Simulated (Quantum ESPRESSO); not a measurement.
# Band gap under strain: 2H-WSTe monolayer

Runs of 2H-WSTe monolayer, by PBE in Quantum ESPRESSO; each point is a run of its own. Spin–orbit coupling is left out.

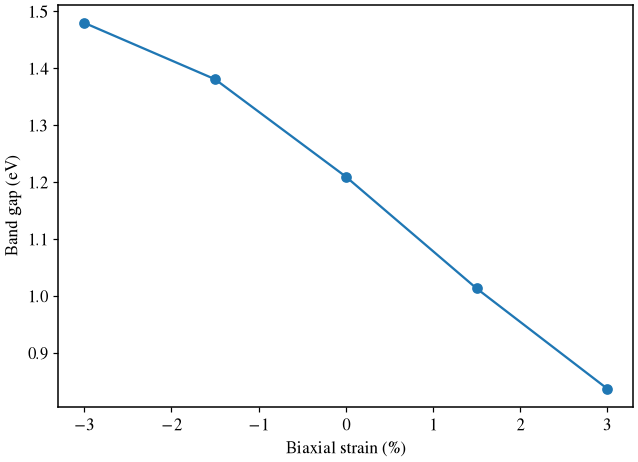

The gap is 1.21 eV in the starting cell, from which the strain counts, 1.48 eV at −3 % and 0.84 eV at +3 %. The gaps are taken between the mesh's k-points, so a finer mesh can make them a little smaller.

```
Biaxial strain (%)  Band gap (eV)
                −3           1.48
              −1.5           1.38
                 0           1.21
               1.5           1.01
                 3          0.837
```

Unless a measurement is named, the values are calculated.

Run time: 12 min on 2 MPI ranks of Arm Neoverse V2, shared host (Quantum ESPRESSO, whole script of 5 runs, PBE, TeWS, k-mesh 12×12×1, cutoff 60 Ry).

[This study's Quantum ESPRESSO runs used version 7.5.]
